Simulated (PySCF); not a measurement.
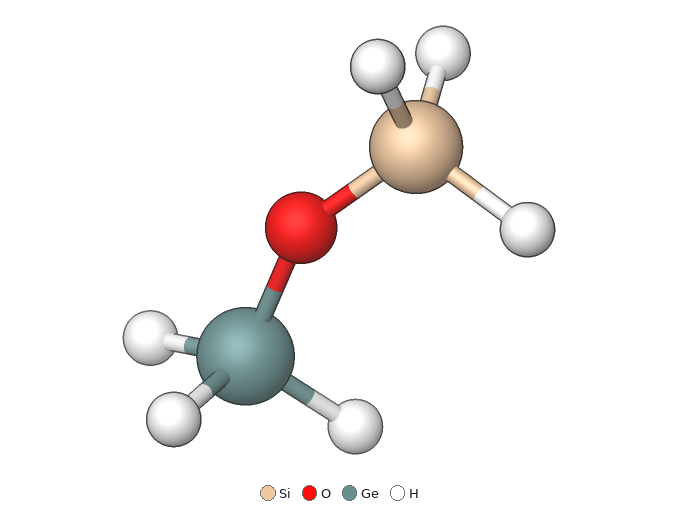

A ball-and-stick model of a molecule. Every bond is drawn as one stick, whatever its order.

Geometry: a frame of a GFN2-xTB molecular-dynamics simulation, not a minimum.

### Which formula does it have?

GeH6OSi, 9 atoms: 1 germanium, 6 hydrogen, 1 oxygen and 1 silicon.

### Name some functional groups or characteristic bonds that it holds.

Among them: Si–H bond, Si–O bond.

### Give a SMILES string for it.

[SiH3][O][GeH3]

### How many bonds of each kind are drawn?

3 Si–H, 3 Ge–H, 1 O–Si, 1 Ge–O.

The PBE0/pcSseg-1 NMR shielding run behind this (9 atoms in its input) took 15 s of wall time on one thread (processor not recorded).
